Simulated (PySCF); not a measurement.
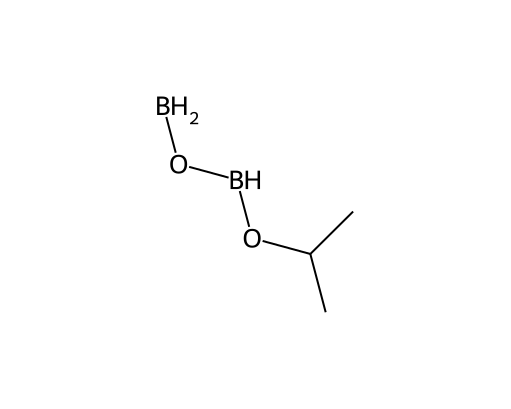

Skeletal drawing of a molecule.

> Give its SMILES.

BOBOC(C)C

> Give the formula, hydrogens included.

C3H10B2O2.

The parts below concern this one geometry. Atoms keep their numbers from picture to picture. The computed structure is the end point of a GFN2-xTB optimisation. No frequency run is at hand to confirm it as a minimum.

**Electronic properties**

No frequency run is at hand to confirm it as a minimum. Method: B3LYP/pcJ-1, gas phase (PySCF 2.14.0).

> Estimate the dipole moment.

1.54 D.

> Give the LUMO energy (Kohn–Sham orbital) at this level.

−0.83 eV.

> Give the HOMO energy (Kohn–Sham orbital) at this level.

−8.01 eV.

**Spin–spin coupling**

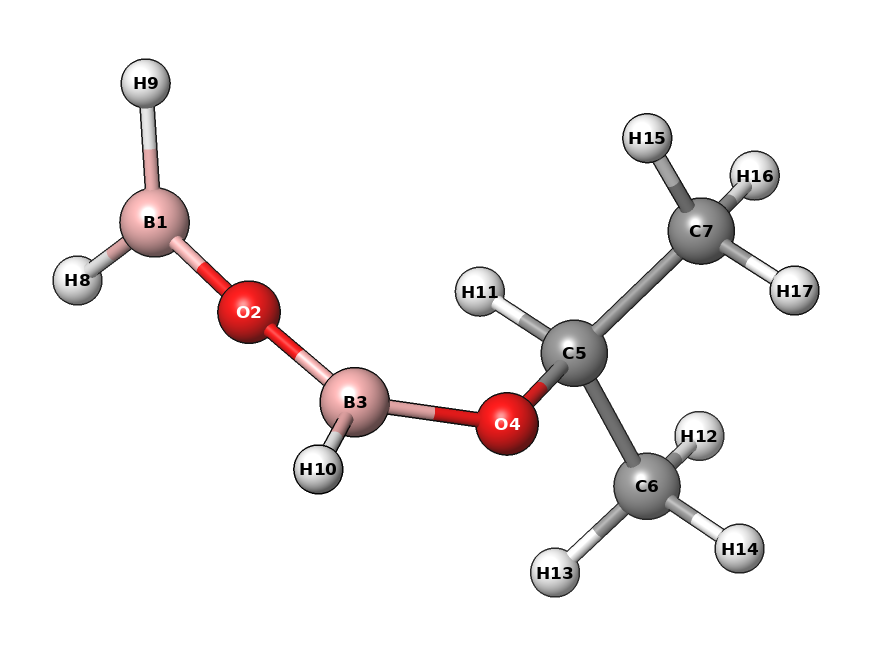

No frequency run is at hand to confirm it as a minimum. Properties computed with B3LYP/pcJ-1 indirect spin-spin coupling, non-relativistic, gas phase (PySCF 2.14.0). Isotopes: 11B, 13C, 1H, 17O.

Give the spin–spin coupling constants of these pairs, with the number of bonds between them: O2/B3, B3/O4, B3/H10, B3/C5.

```
   pair  bonds apart  J (Hz)
 O2, B3            1   −34.0
 B3, O4            1    −4.5
B3, H10            1   176.2
 B3, C5            2    −2.1
```

**Quadrupole coupling**

No frequency run is at hand to confirm it as a minimum. Electric field gradients from the ground-state density, B3LYP/pcJ-1 (PySCF 2.14.0), non-relativistic apart from any core potentials.

Give the largest field-gradient component, the quadrupole coupling constant and the asymmetry for 11B at B1 (Q = 40.59 mb), 17O at O2 (Q = −25.6 mb), 11B at B3 (Q = 40.59 mb), 17O at O4 (Q = −25.6 mb).

```json
{"atom": "B1", "V_zz (a.u.)": "0.452", "e²qQ/h (MHz)": "4.31", "η": "0.43"}
{"atom": "O2", "V_zz (a.u.)": "0.856", "e²qQ/h (MHz)": "−5.15", "η": "0.62"}
{"atom": "B3", "V_zz (a.u.)": "0.304", "e²qQ/h (MHz)": "2.90", "η": "0.71"}
{"atom": "O4", "V_zz (a.u.)": "1.457", "e²qQ/h (MHz)": "−8.76", "η": "0.03"}
```

The geometry is semi-empirical. Around B such bond lengths and angles can be off by a tenth of an ångström or more and by several degrees, and values that hang on the shape move with them.

The B3LYP/pcJ-1 indirect spin-spin coupling run behind this (17 atoms in its input) took 2.5 min of wall time on one thread of Arm Neoverse N1, with a peak memory of 1.1 GiB. The host was shared with other jobs, which can slow a run.
